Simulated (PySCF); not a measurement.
**C6H10B2Cl2: density, localisation and related maps**

```xyz
20

B     0.2149    1.5458    0.1734
C     0.6891   -0.2465    0.2104
C     2.1231   -0.3583   -0.1970
Cl    2.4220   -2.0277   -0.8045
Cl    3.2229   -0.0565    1.1625
B     0.0348   -1.0706    1.3414
C    -1.5135   -1.0812    1.0370
C    -1.6653   -0.4507   -0.3591
C    -0.3337    0.1291   -0.7155
C    -0.1519    1.2871   -1.5020
H     1.2500    2.0844    0.2331
H    -0.6350    1.8802    0.9087
H     2.4221    0.3076   -1.0070
H     0.5675   -1.5682    2.2505
H    -1.9753   -2.0678    1.0830
H    -2.0447   -0.4768    1.7752
H    -2.4605    0.2936   -0.4123
H    -1.8867   -1.2202   -1.1044
H     0.7444    1.4166   -2.0881
H    -1.0295    1.6909   -1.9886
```

Geometry: GFN2-xTB.

The calculation used PBE0/pcSseg-1, SCF density, gas phase, non-relativistic (PySCF).

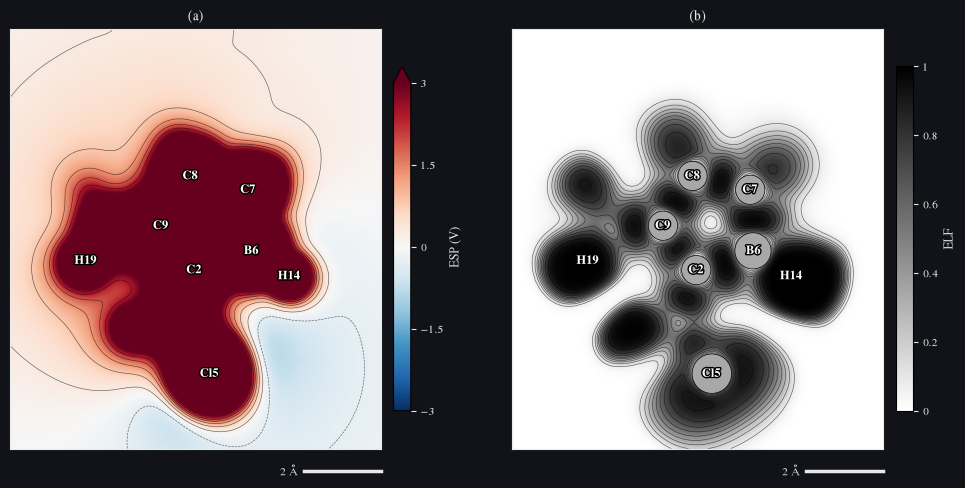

Figure 1. (a) electrostatic potential; (b) electron localisation function on the plane of atoms B6, C2 and C9. Grey discs cover the atomic cores in the ELF map.

### Interpret the plot.

The plane passes through C, Cl, B and H nuclei.
C–C (1.43 Å): the ELF peaks at about 0.90 between the atoms, as expected for a covalent bond.
C–B (1.54 Å): the ELF peaks at about 0.95 between the atoms (a covalent bond).
C–C (1.50 Å): the ELF peaks at about 0.95 between the atoms (localised, covalent bonding).
C–C (1.54 Å): the ELF peaks at about 0.95 between the atoms: localised, covalent bonding.
The ELF also peaks beside Cl5, away from the bonds: lone-pair regions.
In this plane, outside the dense part of the molecule, the potential is most negative (−0.8 V) near Cl5.

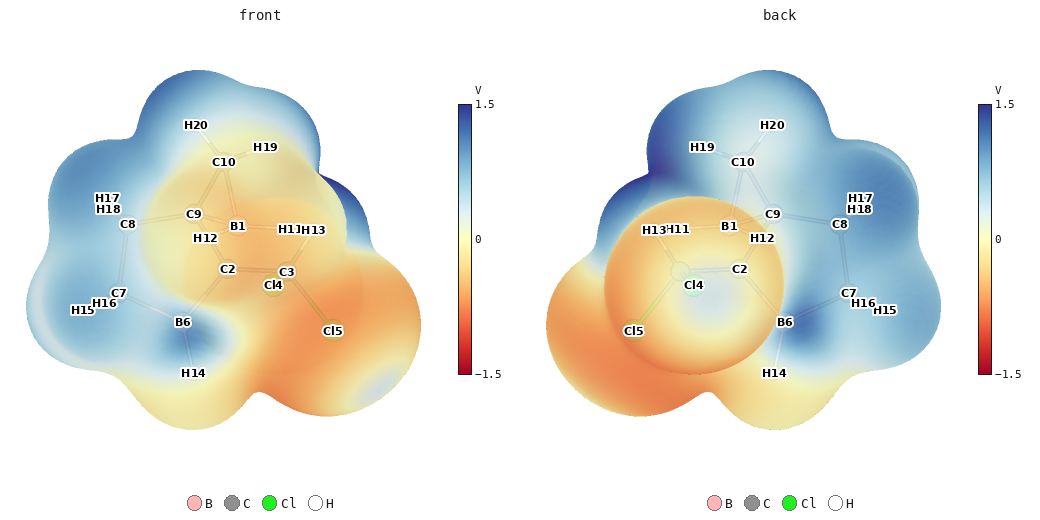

Figure 2. The molecular electrostatic potential painted on the density surface at 0.002 e/bohr³, seen from the front and from behind; the colour scale runs from red (negative) to blue (positive).

### Where is the surface potential most negative and most positive?

The most negative region (about −0.8 V) lies over Cl4 and Cl5, the most positive (about +1.5 V) over H13 and H19. Cl4 shows a σ-hole: about +0.3 V at the tip opposite its bond, against about −0.5 V on its flanks. Cl5 shows a σ-hole: about +0.3 V at the tip opposite its bond, against about −0.6 V on its flanks.

Timing: the PBE0/pcSseg-1 NMR shielding run behind this (20 atoms in its input) took 34 s of wall time on one thread of AMD EPYC 9R45, with a peak memory of 1 GiB. The host was shared with other jobs.
